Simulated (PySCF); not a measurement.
# quartet CHS: levels of theory compared

We compute a comparison of 6 runs (U-r2SCAN/STO-6G, USVWN5/STO-6G, UMP2/STO-6G, NEVPT2(11,9)/STO-6G, NEVPT2(5,5)/STO-6G, UCISD/STO-6G) of quartet CHS. Input form: a Python script.

The results are computed with PySCF 2.14.0.

8 further runs of the same task are left out: 8 set aside as unsound or not needed.

**1. Starting point**

CHS has 3 atoms, charge 0, and is taken as a quartet. As SMILES of the parent species, `[CH]=S`. The coordinates come from a GFN2-xTB relaxation. That shape belongs to the parent species and isn't relaxed for this state.

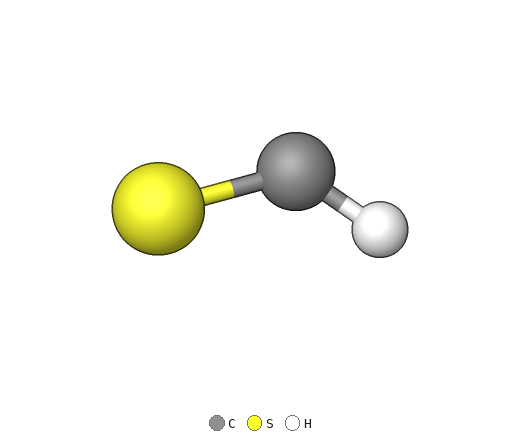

Viewed from a chosen angle; carbon grey, sulfur yellow, hydrogen white.

**2. A single-point energy at U-r2SCAN/STO-6G (run 1)**

The input, start.xyz:

```xyz
3
CHS
C     -0.162530     0.369280    -0.045900
S      1.131220    -0.233320     0.594460
H     -0.968690    -0.135960    -0.548560
```

The input, run.py:

```python
from pyscf import gto, dft

mol = gto.Mole()
mol.atom = 'start.xyz'
mol.spin = 3
mol.charge = 0
mol.basis = 'sto-6g'
mol.verbose = 3
mol.max_memory = 1860
mol.build()

mf = dft.UKS(mol)
mf.xc = 'r2scan'
mf.grids.level = 5
mf.conv_tol = 1e-10
mf.kernel()
if not mf.converged:
    mf = mf.newton().run(mf.mo_coeff, mf.mo_occ)

e_final = mf.e_tot
print('Final energy', e_final)
```

Run with:

```
$ OMP_NUM_THREADS=1 python run.py
```

Log:

```text
WARN: HOMO -0.0636459794786592 >= LUMO -0.28543379668666

WARN: HOMO 0.0251681004629102 >= LUMO -0.126783010960565

WARN: HOMO -0.0132089598825336 >= LUMO -0.112898061797753

WARN: HOMO -0.0134713671021561 >= LUMO -0.11124351595268

WARN: HOMO -0.0138073345962508 >= LUMO -0.110190750948237

WARN: HOMO -0.0139849645058681 >= LUMO -0.110434713457841

WARN: HOMO -0.0139346039868148 >= LUMO -0.110378077318551

WARN: HOMO -0.0139385829409671 >= LUMO -0.11038715441438

WARN: HOMO -0.0139384335553004 >= LUMO -0.110386856418668

WARN: HOMO -0.0139384314942941 >= LUMO -0.110386850870003

converged SCF energy = -435.130646920064  <S^2> = 3.7538449  2S+1 = 4.001922
Final energy -435.1306469200638
```

It took 3.9 s on 1 thread of Arm Neoverse V1, shared host; peak memory 0.19 GiB.

**3. A single-point energy at USVWN5/STO-6G (run 2)**

The input, input.py:

```python
from pyscf import gto, dft

mol = gto.M(
    atom='''
C     -0.307137     0.697838    -0.086738
S      2.137696    -0.440911     1.123367
H     -1.830559    -0.256927    -1.036628
''',
    max_memory=1860,
    basis='sto-6g',
    verbose=3,
    unit='bohr',
    spin=3,
)

ks = dft.UKS(mol, xc='svwn')
ks.conv_tol = 1e-10
ks.grids.level = 5
ks.kernel()
if not ks.converged:
    ks = ks.newton().run(ks.mo_coeff, ks.mo_occ)

e_tot = ks.e_tot
print('E = %.10f Eh' % e_tot)
```

Run with:

```
$ OMP_NUM_THREADS=1 python input.py
```

Log:

```text
WARN: HOMO -0.0697161729883548 >= LUMO -0.27608160109009

WARN: HOMO 0.0533622552557375 >= LUMO -0.156255081031724

WARN: HOMO 0.010849168856954 >= LUMO -0.144143187816017

WARN: HOMO 0.0105911467797694 >= LUMO -0.145120338072729

WARN: HOMO 0.0105609100905248 >= LUMO -0.144173553203504

WARN: HOMO 0.0104101809736805 >= LUMO -0.1443929023792

WARN: HOMO 0.0104261585867348 >= LUMO -0.144370105328968

WARN: HOMO 0.0104252220559024 >= LUMO -0.144372026636112

WARN: HOMO 0.0104253376028317 >= LUMO -0.144371901628972

WARN: HOMO 0.0104252802433378 >= LUMO -0.144371919770587

converged SCF energy = -433.343950966318  <S^2> = 3.7520422  2S+1 = 4.001021
E = -433.3439509663 Eh
```

It took 2 s on 1 thread of Arm Neoverse V1, shared host; peak memory 0.13 GiB.

**4. A single-point energy at UMP2/STO-6G (run 3)**

The input, job.py:

```python
from pyscf import gto, scf, mp

molecule = gto.M(
    atom='''
C       -0.162530       0.369280      -0.045900
S        1.131220      -0.233320       0.594460
H       -0.968690      -0.135960      -0.548560
''',
    max_memory=1860,
    verbose=4,
    spin=3,
    basis='sto-6g',
)

mf = scf.UHF(molecule)
mf.conv_tol = 1e-10
mf.kernel()
if not mf.converged:
    mf = mf.newton().run(mf.mo_coeff, mf.mo_occ)

pt = mp.MP2(mf, frozen=6).run()
etot = pt.e_tot
print('E(%s) = %.9f' % ('MP2', etot))
```

Run with:

```
$ OMP_NUM_THREADS=1 python job.py
```

Log:

```text
PySCF version 2.14.0

[... 38 lines left out ...]
WARN: HOMO 0.0692492098372083 >= LUMO -0.304890665121013
[... 50 lines left out ...]
converged SCF energy = -434.350500915283  <S^2> = 3.7609339  2S+1 = 4.0054632
[... 1 line left out ...]
******** <class 'pyscf.mp.ump2.UMP2'> ********
nocc = (np.int64(7), np.int64(4)), nmo = (9, 9)
frozen orbitals 6
E(UMP2) = -434.382009828916  E_corr = -0.0315089136327272
E(SCS-UMP2) = -434.384621883426  E_corr = -0.0341209681429622
E_corr(same-spin) = -0.00425737871112738
E_corr(oppo-spin) = -0.0272515349215998
E(MP2) = -434.382009829
```

Wall time 0.84 s (1 thread of Arm Neoverse V1, shared host); peak memory 0.12 GiB.

Runs 4 to 5 aren't shown in full; the table further down has their settings and results.

**5. A single-point energy at UCISD/STO-6G (run 6)**

The input, job.py:

```python
from pyscf import gto, ci

molecule = gto.Mole()
molecule.atom = [
    ('C', (-0.162530, 0.369280, -0.045900)),
    ('S', (1.131220, -0.233320, 0.594460)),
    ('H', (-0.968690, -0.135960, -0.548560)),
]
molecule.verbose = 4
molecule.max_memory = 1860
molecule.charge = 0
molecule.spin = 3
molecule.basis = 'sto-6g'
molecule.build()

calc0 = molecule.UHF()
calc0.conv_tol = 1e-10
calc0.kernel()
if not calc0.converged:
    calc0 = calc0.newton().run(calc0.mo_coeff, calc0.mo_occ)

cisd = ci.CISD(calc0, frozen=6)
cisd.kernel()
e_tot = cisd.e_tot
print(f'total energy: {e_tot:.8f} hartree')
```

Run with:

```
$ OMP_NUM_THREADS=1 python job.py
```

Log:

```text
PySCF version 2.14.0

[... 38 lines left out ...]
WARN: HOMO 0.0692492098372083 >= LUMO -0.304890665121013
[... 50 lines left out ...]
converged SCF energy = -434.350500915283  <S^2> = 3.7609339  2S+1 = 4.0054632
[... 1 line left out ...]
******** <class 'pyscf.ci.ucisd.UCISD'> ********
CISD nocc = (np.int64(7), np.int64(4)), nmo = (9, 9)
frozen orbitals 6
max_cycle = 50
direct = 0
conv_tol = 1e-09
max_cycle = 50
max_space = 12
lindep = 0
nroots = 1
Init t2, MP2 energy = -0.03150891372451
UCISD converged
E(UCISD) = -434.3960287247698  E_corr = -0.04552780948648075
total energy: -434.39602872 hartree
```

It took 0.92 s on 1 thread of Arm Neoverse V1, shared host; peak memory 0.12 GiB.

**6. The series**

```tsv
run	level	integration grid	frozen core orbitals	energy (Eh)	dipole moment (D) of the reference	HOMO energy (eV)	⟨S²⟩	wall time
1	U-r2SCAN/STO-6G	5	–	-435.130647	0.47	-0.38	3.754	3.9 s
2	USVWN5/STO-6G	5	–	-433.343951	0.62	0.28	3.752	2 s
3	UMP2/STO-6G	–	6	-434.382010	0.12	-5.71	3.761	0.84 s
4	NEVPT2(11,9)/STO-6G	–	–	-434.397864	0.11	–	–	4.5 s
5	NEVPT2(5,5)/STO-6G	–	–	-434.385682	0.11	–	–	1.2 s
6	UCISD/STO-6G	–	6	-434.396029	0.12	-5.71	3.761	0.92 s
```

**7. Outcome**

| quantity | value |
| --- | --- |
| run 6: total energy | -434.39603 Eh |
| run 6: dipole moment (Hartree–Fock density) | 0.12 D |
| run 6: HOMO energy (Hartree–Fock orbitals) (highest over α and β) | -5.71 eV |
| run 6: LUMO energy (Hartree–Fock orbitals) (lowest over α and β) | 3.95 eV |
| run 6: correlation energy (6 core orbitals frozen) | -45.5 mEh |
| run 6: ⟨S²⟩ of the reference determinant | 3.761 |

Totals of different functionals can't be ranked against each other. In runs 1, 2, 3, 4, 5, 6 the basis is minimal, so the values are rough. All runs together took 13 s, the longest 4.5 s.
